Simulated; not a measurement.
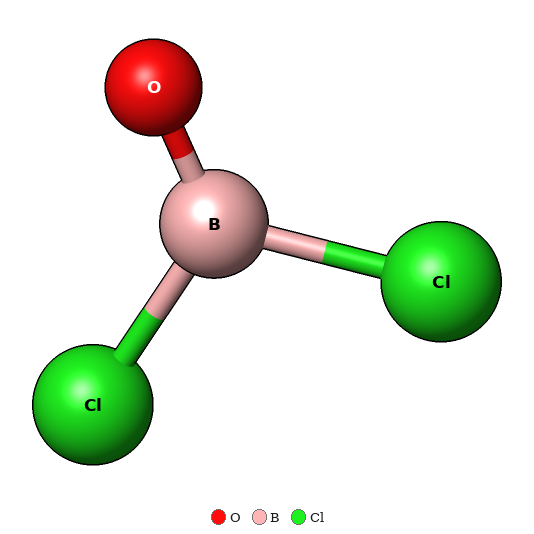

Charge −1, singlet. The geometry was computed by an optimisation with PBE0-D4/def2-TZVPD. No frequency run is at hand to confirm it as a minimum. Properties computed with RKS PBE0-D4/def2-TZVPPD.

Give the HOMO energy (Kohn–Sham orbital) at this level.

Answer. −2.42 eV.

The PBE0-D4/def2-TZVPPD run behind this (4 atoms in its input) took 3.1 s of wall time on 2 threads of Arm Neoverse V2. The host was shared with other jobs. The program was a development build.
